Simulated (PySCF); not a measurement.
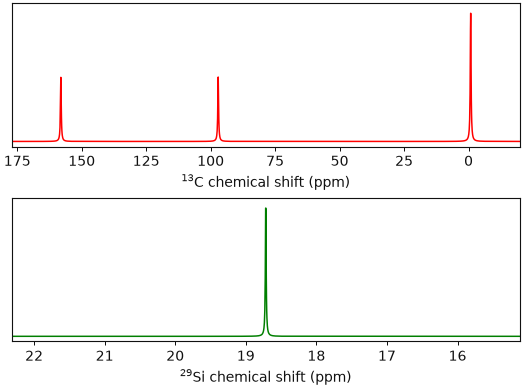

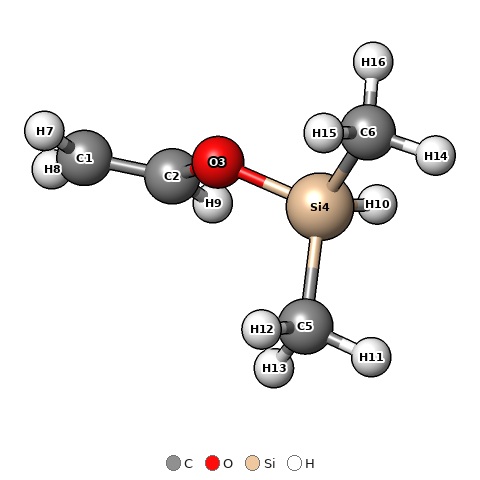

Spectrum and numbered structure of C₄H₁₀OSi, SMILES C=CO[SiH](C)C. GIAO shifts, PBE0/pcSseg-1 (IEF-PCM acetone) with PySCF, at a PBE0-D3(BJ)/def2-SVP geometry (no frequency check), against TMS for ¹³C and TMS for ²⁹Si computed at the same level. fully decoupled, line heights follow the number of nuclei, widths are arbitrary (no quadrupolar broadening); values of one conformer, averaged over nuclei that symmetry or rotation about single bonds exchange, these motions taken as fast; other conformers aren't averaged in.

Which atoms give which ¹³C line?

Answer.
| δ (ppm) | nuclei | atoms |
| --- | --- | --- |
| 158.1 | 1 | C2 |
| 97.1 | 1 | C1 |
| −0.8 | 2 | C5, C6 |

Where does the ²⁹Si line lie?

Answer. At 18.7 ppm (Si4).

Time and hardware: the PBE0/pcSseg-1 NMR shielding run behind this (16 atoms in its input) needed 18 s of wall time on one thread of Arm Neoverse V1, with a peak memory of 0.91 GiB. The host was shared with other jobs, which can slow a run.
